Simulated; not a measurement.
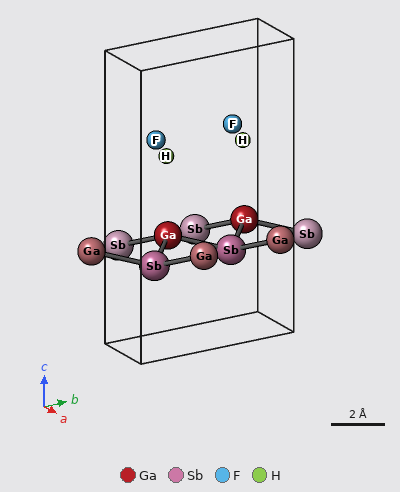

Fig. 1: The input geometry (ball-and-stick view of the 1 × 2 repeat of the cell, with the vacuum cut short, seen slightly off an axis; neighbours outside the cell are drawn fainter).

# GaSbHF: single-point calculation

System: GaSbHF (slab, 4 atoms in the cell).
Method: DFT PBE+D3(BJ), scalar-relativistic, plane waves, PAW, PAW set soft_1, no spin polarisation.

## Input file
```yaml
crystal:
  lattice:
    - [4.3491655207, 0.0, 0.0]
    - [-2.1745827604, 3.7664878262, 0.0]
    - [0.0, 0.0, 18.7051453226]
  atoms:
    - { symbol: Ga, position: [0.3333333333, 0.6666666667, 0.2515428371] }
    - { symbol: Sb, position: [0.6666666667, 0.3333333333, 0.2138449037] }
    - { symbol: F, position: [0.1731055641, 0.5865534723, 0.4440032504] }
    - { symbol: H, position: [-0.1731055641, 0.4134465277, 0.4440032504] }
basis:
  ecutwfc: 420
kpoints:
  mp_grid: { grid: [6, 6, 1] }
hamiltonian:
  xc: pbe
  pseudopotentials: { kind: paw, paw: { folder: soft_1 } }
  dispersion: d3bj
scf:
  occupations: { method: gaussian, width: 0.05 }
output:
  forces: true
  eigenvalues: true
  write_density: true
  write_potential: true
  elf: true
  volumetric_format: npy
efield:
  axis: 3
  dipole_correction: true
  ramp_width: 0.04
```

Launched with:
```bash
dft run input.yaml --threads 1 --pin off --max-ram 3072MiB --backend cpu --events-out ev --progress --plain --runs-dir out
```

## What the program printed
```
Warning: the atoms were moved onto the symmetric positions of the space group found under crystal.symmetry.tolerance 1.0e-5 (fractional; no operation is sought that the atoms, as they stand in a round, miss by more than twice it, and no atom is moved by as much as it), and the run uses the moved positions. Before a round's move an operation carried an atom to 6.00e-6 Å from where it should land, the largest such distance. Atom 2 (counting from 0) moved farthest, by 3.00e-6 Å; the longest move in fractions of the cell, of whichever atom, is 0.06 of the tolerance, in 1 round. To run the atoms as typed, lower crystal.symmetry.tolerance until the operations that they miss are no longer found, or set crystal.symmetry.detect: false (a key that needs symmetry detection or time reversal refuses this as the deck is read). The positions used, in the order of the run's atom list: position: [0.3333333333, 0.66666666665, 0.2515428371]; position: [0.6666666667, 0.3333333333499999, 0.2138449037]; position: [0.1731055641, 0.5865527820499999, 0.4440032504]; position: [-0.1731055641, 0.41344721795, 0.4440032504]; The lattice was moved too: crystal.lattice keeps the space group found at crystal.symmetry.tolerance 1.0e-5 only nearly: the operation that it misses by the most changes a squared length by the fraction 8.48e-12. The run uses the lattice that is a stretch of the typed one, with no rotation, onto the one that keeps every operation to a double's rounding (on a very oblique basis the stretch itself rounds by more); the deck's lattice vector that moved farthest moved by 9.22e-12 Å. To run the lattice as typed, set crystal.symmetry.detect: false, as for the atoms. crystal.lattice made exact, in Å and degrees: [[4.349165520692014, 4.6106902111795796e-12, 0.0], [-2.174582760392014, 3.7664878262046106, 0.0], [0.0, 0.0, 18.7051453226]]. Pasted over the deck's crystal.lattice, beside positions in fractional coordinates, it runs the same cell (given as lengths and angles, that cell in the form's own orientation, a rigid turn of the misfit's size from the one run here, for which a checkpoint.post_process_only pass over this run's state can be refused: where this run relaxes nothing, give such a pass this deck's own crystal.lattice, as typed; behind a relaxation, as crystal.lattice, the state's own cell, identity.cell in its checkpoint.json), and a matrix so pasted ends this notice, except on a very skew basis of the lattice, where the rounding of the pasted numbers themselves can read as a misfit: the cell is then moved again, and that move is told again. The lattice as run is in this notice's lattice.as_run_ang field (Run.prep()["deck_notices"] in Python, the deck_notice line of an events file, deck_notices of dft run --dry-run=json, or deck_notices in record.json in the deck's checkpoint.write directory).
Engine: dft, aarch64-unknown-linux-gnu
Pseudopotentials: kind: paw
Pseudopotential: Ga, paw, valence charge 13, recommended cutoff 420 eV (normal), [file]
Pseudopotential: Sb, paw, valence charge 15, recommended cutoff 420 eV (normal), [file]
Pseudopotential: F, paw, valence charge 7, recommended cutoff 420 eV (normal), [file]
Pseudopotential: H, paw, valence charge 1, recommended cutoff 420 eV (normal), [file]
Functional definition: PBE
  parameter kappa = 0.804
  parameter beta = 0.06672455060314922
  exchange = pbe_x(kappa = kappa, mu = beta*pi^2/3)
  correlation = pbe_c(beta = beta)
Crystal: 4 atoms, lattice volume = 306.410 Å³
Basis set: ecut = 420 eV, 6021 PW (Γ), exchange–correlation on 60×60×256 points (8 copies of the dense FFT grid, shifted against one another)
Bands: 22, of which v1, the nominal top of the filled ones, is band 18 counted from 1 (17 counted from 0)
Symmetry: 2 space group operations
Space group: Cm (ITA 8), of the structure as read, at distance tolerance 6.7e-5 Å
k-points: 13 of 36 (time reversal used)
Non-local potential: Ga, projectors of the file, l = 0: 2, l = 1: 2, l = 2: 3, l = 3: 1
Non-local potential: Sb, projectors of the file, l = 0: 2, l = 1: 2, l = 2: 2, l = 3: 1
Non-local potential: F, projectors of the file, l = 0: 2, l = 1: 2, l = 2: 1
Non-local potential: H, projectors of the file, l = 0: 2, l = 1: 1
PAW form: soft (Blöchl's): semilocal exchange-correlation on the pseudo side does not see the compensation charge
PAW one-centre angular grid: Ga, 590 points (default); XC on 64 Gauss nodes
PAW one-centre angular grid: Sb, 590 points (default); XC on 64 Gauss nodes
PAW one-centre angular grid: F, 110 points (default); XC on 64 Gauss nodes
PAW one-centre angular grid: H, 110 points (default); XC on 64 Gauss nodes
Initial wavefunctions: pseudopotential atomic-orbital guess
Functional: x = pbe(κ = 0.804, μ = 0.2195149727645171), c = pbe(β = 0.06672455060314922)
SCF iter   1: F=—  HF=-11091.095327 eV  |F-HF|=—  |Δ(HF+E_count)|=         —  Δρ=3.35e-2  dr2=3.51e0  ethr=3.10e-3  p=0.000 e·Å  D=2.47e-7 V/Å  ΔV_dip=-0.00 eV  dr2_dipole=1.20e-2  V_vac-E_F(+/−)=5.46/5.46 eV  ⟨swp⟩=7.8  Hψ=1639  notcnv=0
efield: sawtooth ramp at fractional position 0.8089 (placed from the atoms, in the widest stretch of the axis that holds none; the zero of the levels goes with the place), width 0.0400; the density the first Hamiltonian is built on has a dipole p = 0.000 e·Å; the dipole correction subtracts the counter field D = 2.47e-7 V/Å, which shifts the + side's vacuum level by -0.00 eV against the − side's; the planar-averaged density in the ramp window peaks in size at 3.1e-6 e/Å³
preconditioner: auto → Resta (q_TF=auto, 1.909 Å⁻¹)  ε∞=1.8  [insulator: Δε(μ)=0.898 eV  Ē_g=11.928 eV  σ=0.050 eV  W_gap=1.00  n_scr=40 (ndim 8)  ℏωp=10.4 eV  f_vac=0.621  D(μ)=0.00/eV (n_scr^D=0)  ε∞_Penn≈1.8  vacuum switching on, ρ_ref=1.0e-2 e/Å³]
SCF iter   2: F=—  HF=-11090.345750 eV  |F-HF|=—  |Δ(HF+E_count)|=   7.50e-1  Δρ=2.69e-2  dr2=9.46e-1  ethr=3.10e-3  p=0.062 e·Å  D=3.67e-2 V/Å  ΔV_dip=-0.69 eV  dr2_dipole=8.40e-3  V_vac-E_F(+/−)=4.66/5.34 eV  ⟨swp⟩=3.0  Hψ=663  notcnv=0
SCF iter   3: F=—  HF=-11090.156816 eV  |F-HF|=—  |Δ(HF+E_count)|=   1.89e-1  Δρ=8.88e-3  dr2=1.66e-1  ethr=2.63e-3  p=0.024 e·Å  D=1.41e-2 V/Å  ΔV_dip=-0.26 eV  dr2_dipole=3.91e-5  V_vac-E_F(+/−)=4.82/5.08 eV  ⟨swp⟩=2.2  Hψ=614  notcnv=0
SCF iter   4: F=—  HF=-11090.123586 eV  |F-HF|=—  |Δ(HF+E_count)|=   3.32e-2  Δρ=2.20e-3  dr2=7.95e-3  ethr=4.62e-4  p=0.020 e·Å  D=1.17e-2 V/Å  ΔV_dip=-0.22 eV  dr2_dipole=3.19e-5  V_vac-E_F(+/−)=4.70/4.92 eV  ⟨swp⟩=2.1  Hψ=415  notcnv=0
SCF iter   5: F=—  HF=-11090.123126 eV  |F-HF|=—  |Δ(HF+E_count)|=   4.60e-4  Δρ=4.69e-4  dr2=1.03e-3  ethr=2.21e-5  p=0.023 e·Å  D=1.38e-2 V/Å  ΔV_dip=-0.26 eV  dr2_dipole=1.50e-4  V_vac-E_F(+/−)=4.65/4.91 eV  ⟨swp⟩=2.0  Hψ=599  notcnv=0
SCF iter   6: F=—  HF=-11090.123025 eV  |F-HF|=—  |Δ(HF+E_count)|=   1.00e-4  Δρ=1.72e-4  dr2=1.24e-4  ethr=2.87e-6  p=0.018 e·Å  D=1.07e-2 V/Å  ΔV_dip=-0.20 eV  dr2_dipole=1.95e-5  V_vac-E_F(+/−)=4.67/4.87 eV  ⟨swp⟩=2.0  Hψ=442  notcnv=0
SCF iter   7: F=—  HF=-11090.123050 eV  |F-HF|=—  |Δ(HF+E_count)|=   2.45e-5  Δρ=7.59e-5  dr2=1.13e-5  ethr=3.44e-7  p=0.020 e·Å  D=1.18e-2 V/Å  ΔV_dip=-0.22 eV  dr2_dipole=2.85e-7  V_vac-E_F(+/−)=4.66/4.88 eV  ⟨swp⟩=3.0  Hψ=442  notcnv=0
SCF iter   8: F=—  HF=-11090.123128 eV  |F-HF|=—  |Δ(HF+E_count)|=   7.82e-5  Δρ=2.59e-5  dr2=1.53e-6  ethr=3.15e-8  p=0.020 e·Å  D=1.16e-2 V/Å  ΔV_dip=-0.22 eV  dr2_dipole=1.91e-9  V_vac-E_F(+/−)=4.66/4.88 eV  ⟨swp⟩=2.0  Hψ=440  notcnv=0
SCF iter   9: F=—  HF=-11090.123130 eV  |F-HF|=—  |Δ(HF+E_count)|=   1.80e-6  Δρ=5.81e-6  dr2=1.02e-7  ethr=4.24e-9  p=0.020 e·Å  D=1.16e-2 V/Å  ΔV_dip=-0.22 eV  dr2_dipole=2.41e-10  V_vac-E_F(+/−)=4.66/4.88 eV  ⟨swp⟩=2.0  Hψ=377  notcnv=0
SCF iter  10: F=-11090.123130 eV  HF=-11090.123130 eV  |F-HF|=4.85e-9  |Δ(HF+E_count)|=   1.39e-7  Δρ=1.10e-6  dr2=3.81e-9  ethr=2.78e-10  p=0.020 e·Å  D=1.16e-2 V/Å  ΔV_dip=-0.22 eV  dr2_dipole=1.65e-11  V_vac-E_F(+/−)=4.66/4.88 eV  ⟨swp⟩=11.8  Hψ=2214  notcnv=0
SCF 1 converged in 10 iterations: F = -11090.123130 eV  dr2 = 3.81e-9
  greatest PAW one-centre occupation: 0.995 electrons in one spin orbital (limit 2), on the Sb atom at site 1 (counted from 0), in its partial waves of l = 2
```

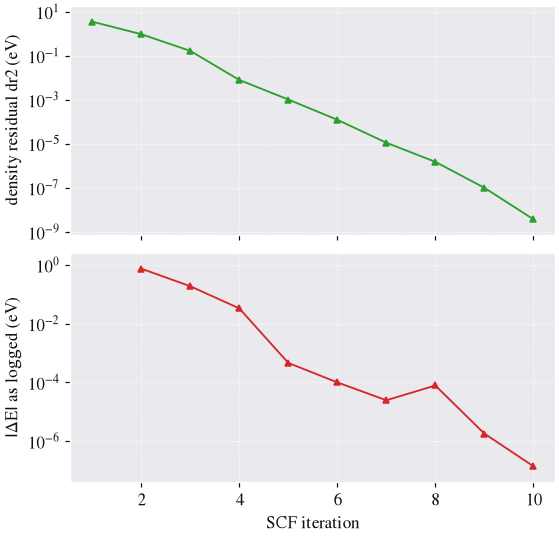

Fig. 2: Convergence of the self-consistent field: density residual dr2 and size of the energy change against the SCF iteration. The residual falls at every step.

```
WARN: The output density's exchange-correlation potential varies sharply where the density is thin. Do not read a vacuum level from v_tot or v_xc, or from such a field of the output density. On a cell that repeats whose density bears no net charge and no dipole along the vacuum's axis use v_es (v_loc + v_h of the components); under efield.dipole_correction with no amplitude use v_es + v_field, which holds any external_charges[].barrier, or the levels of the report's work_function block, which leave it out; under a non-zero efield.amplitude the vacuum is tilted and has no level; on a cell that repeats and bears such a dipole with no correction it is tilted too, and efield.dipole_correction with no amplitude gives each side of its ramp a level where efield: is served; in a cell that repeats whose density bears a net charge (total_charge, or a fill off its count) it is curved and has none; of a slab under crystal.periodic whose density bears no net charge use v_es, which has a level on each side, short of where the two are joined; of another it falls or rises all the way out and has none; of a slab beside external_charges read slab_vacuum_level instead, which it has where they leave it neutral. The grid or the basis barely resolves most such structure, and the values can differ between equally converged runs; as a rule a tighter scf.convergence.dr2_threshold does not remove it. Where the density itself ripples (under the LDA too) a higher basis.ecutwfc lessens it. The files hold the spikes' plane waves up to the density's cutoff. Files: v_tot_of_output_density and the like, and their columns of v_z.tsv (output.write_potential); v_xc_of_output_density and the like, and their columns of v_comp_z.tsv (output.write_potential_components). Measured: with its Gaussian average of σ = 0.25 Å subtracted twice, the exchange-correlation potential is over 0.1 eV at 342 of the grid points where the equally averaged density (valence and model cores) is under 1e-3 e/Å³, and 1.21 eV at the most among them, at an averaged density of 8.6e-4 e/Å³. The input density's (outcome.potential() and, of a run that writes arrays, v_tot and v_xc) is over 0.1 eV, so measured, at 310 points of its own thin density, 1.21 eV at the most. See output.write_potential in the manual, Limitations
SCF converged after 10 iterations
Free energy (F): -11090.123130 eV
Harris-Foulkes:  -11090.123130 eV  (|F-HF|=4.85e-9)
Internal energy: -11090.123130 eV  (E = F + TS)
E sigma→0 (E₀):  -11090.123130 eV
Fermi energy:    -2.064045 eV
Dipole field:    D = 0.011639 V/Å  (p = 0.019709 e·Å, saw-weighted, corrected)
Work function:   Φ+ = 4.6586 eV   Φ− = 4.8763 eV
Levels:          The Fermi level and band energies are counted from a zero that moves with the ramp; work functions are not
--- Per-component energies (eV) ---
  E_band       = -618.779419
  E_kinetic    = 475.795018
  E_local      = -15592.956263  (includes V_loc(G=0)·N_el)
  E_nonlocal   = 381.816457
  E_hartree    = 7599.459585
  E_xc         = -243.612955
  E_vxc        = -250.852484  (∫ρ·V_xc dr)
  E_paw        = -6737.084178  (= ΣΔE_a)
  E_vpaw       = -831.895120  (= ΣTr[D̂ρ^β])
  E_aug_tail   = 0.000107  (compensation charges beyond the density's cutoff)
  E_efield     = 0.000115  (sawtooth field / dipole correction)
  E_vefield    = 0.394613  (∫n·V_field dr)
  E_ewald      = 3026.796930
  E_disp       = -0.337946  (pairwise vdW)
  E_smearing   = -0.000000  (= −TS)
  E_closure    = -0.000000  (closes the sum)
  Σ components = -11090.123130   (vs F -11090.123130, Δ=0.00e0)
--- Forces (eV/Å), atoms counted from 1 ---
  atom   1  Ga    -0.00967388    -0.00558522     0.10218659
  atom   2  Sb     0.00116442     0.00067228     0.02332128
  atom   3  F     -5.04279519    -2.91145916    -0.04915734
  atom   4  H      5.05133478     2.91638949    -0.07634468
  max |Σ_I F_I| component: 3.01e-5 eV/Å
--- Band table (eV; the first three rows and the last of 13) ---
  k-point 0: bands = ["-30.3514", "-30.3510", "-30.3123", "-30.3089", "-30.3089", "-25.8502", "-16.8834", "-16.8278", "-16.8276", "-16.7637", "-16.7636", "-12.2467", "-9.2323", "-6.7163", "-6.5955", "-4.8018", "-2.3166", "-2.3150", "-1.8157", "-1.3564", "1.1152", "1.9137"]
  k-point 1: bands = ["-30.3516", "-30.3501", "-30.3117", "-30.3092", "-30.3089", "-25.8484", "-16.8787", "-16.8317", "-16.8279", "-16.7661", "-16.7591", "-12.0014", "-9.2629", "-6.7080", "-6.6293", "-5.2533", "-3.6591", "-2.7585", "-1.5806", "-0.0837", "1.1038", "2.0688"]
  k-point 2: bands = ["-30.3521", "-30.3480", "-30.3103", "-30.3099", "-30.3089", "-25.8449", "-16.8691", "-16.8400", "-16.8285", "-16.7711", "-16.7498", "-11.3384", "-9.3229", "-7.0476", "-6.6916", "-6.6556", "-3.3977", "-3.3837", "-1.1388", "-0.4996", "0.5131", "2.8990"]
  k-point 12: bands = ["-30.3521", "-30.3473", "-30.3105", "-30.3093", "-30.3088", "-25.8409", "-16.8638", "-16.8445", "-16.8290", "-16.7737", "-16.7450", "-10.8010", "-9.4949", "-8.0406", "-6.6564", "-6.6390", "-3.6505", "-2.9072", "-0.9982", "-0.4829", "0.0357", "3.5114"]
```

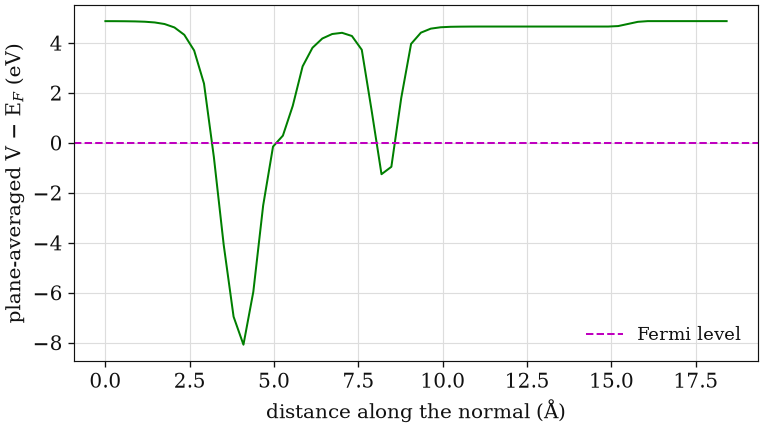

Fig. 3: Plane average of the electrostatic potential energy of an electron across the cell, from the Fermi level. The vacuum level lies 4.66 eV above the Fermi level on the upper side and 4.88 eV on the lower.

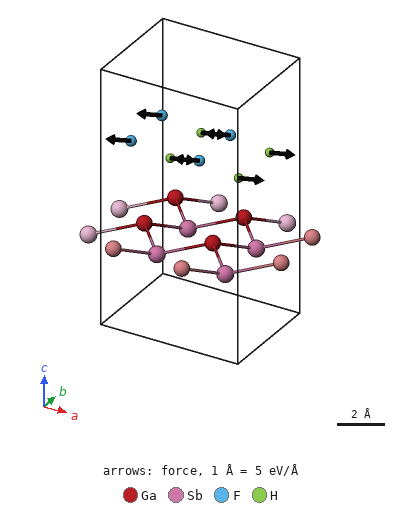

Fig. 4: Forces on the atoms as black arrows (ball-and-stick view of the 2 × 2 repeat of the cell, with the vacuum cut short, seen slightly off an axis; neighbours outside the cell are drawn fainter); the smallest are left out. The largest act on H4 (5.83 eV/Å); F3 (5.82 eV/Å). Atoms are counted from 1 in the order of the input and aren't labelled in the picture. The geometry is not a stationary point of this energy.

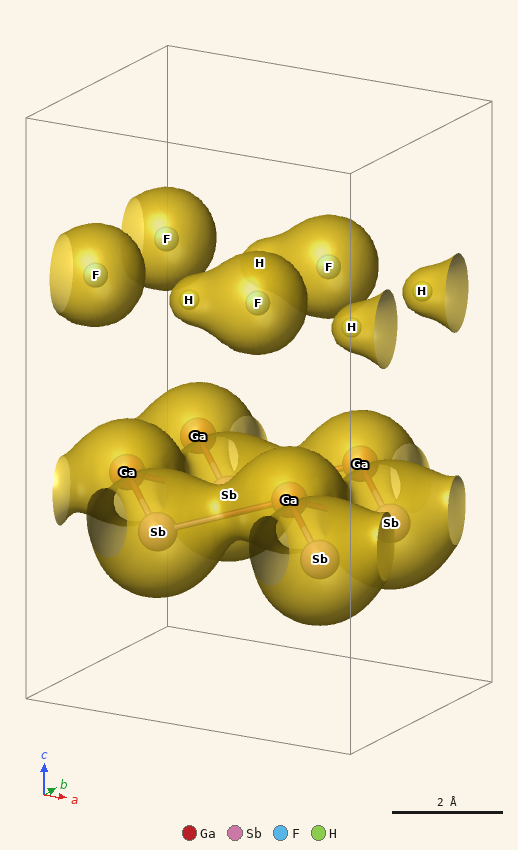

Fig. 5: Isosurface of the valence electron density at 0.3 e/Å³ (yellow), seen slightly off an axis. Sticks mark near contacts. At this value the density is joined into sheets; it holds about 85 % of the electrons treated as valence (semicore included). On the grid the lowest density along these lines, outside the cores, is 0.92 e/Å³ (F–H, 1.30 Å) and 0.43 e/Å³ (Ga–Sb, 2.61 Å). In a PAW calculation such maps are meaningful between the atoms, not at the nuclei.

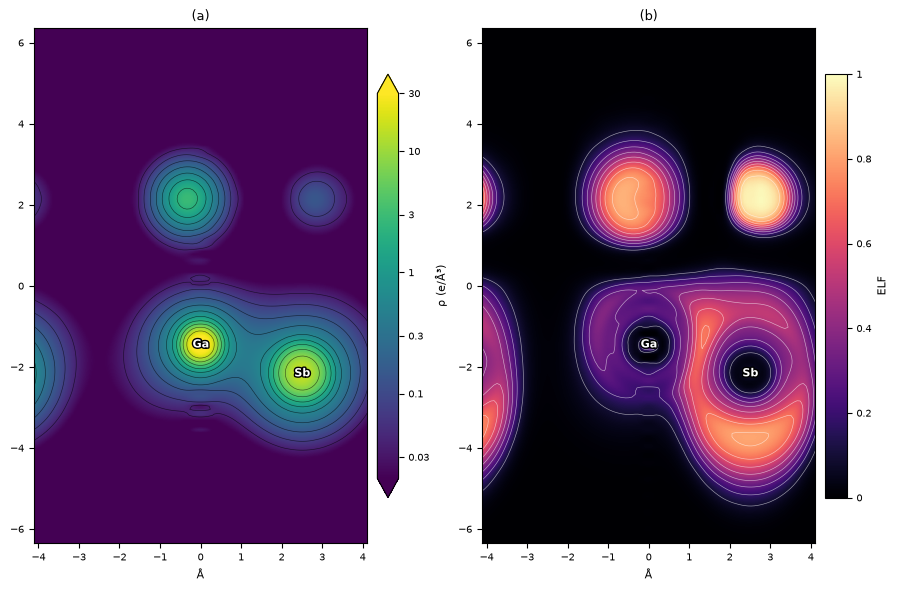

Fig. 6: (a) valence pseudo-density; (b) ELF on the (110) plane of the calculation cell, a cut from vacuum to vacuum. The section cuts through Ga and Sb sites. Ga–Sb (2.61 Å): ρ at the midpoint is about 0.44 e/Å³; the ELF peaks at about 0.70 between the atoms. The density dies away to nearly zero in the vacuum.

## Key numbers

```csv
quantity,value
outcome,converged
electrons treated,36
free energy,−11090.1231 eV
"work function, top face",4.66 eV
"work function, bottom face",4.88 eV
Fermi energy,−2.064 eV
gap on the k-point mesh,0.50 eV
work function (upper face),4.66 eV
largest force (length of the vector),5.833 eV/Å
hardware,"1 thread of Arm Neoverse V1, 24 GiB of memory available, shared host"
wall time,12 s
peak memory,0.45 GiB
```

## Remarks

Warnings of the run: the structure was made exactly symmetric; the exchange-correlation potential is rough where the density is thin.
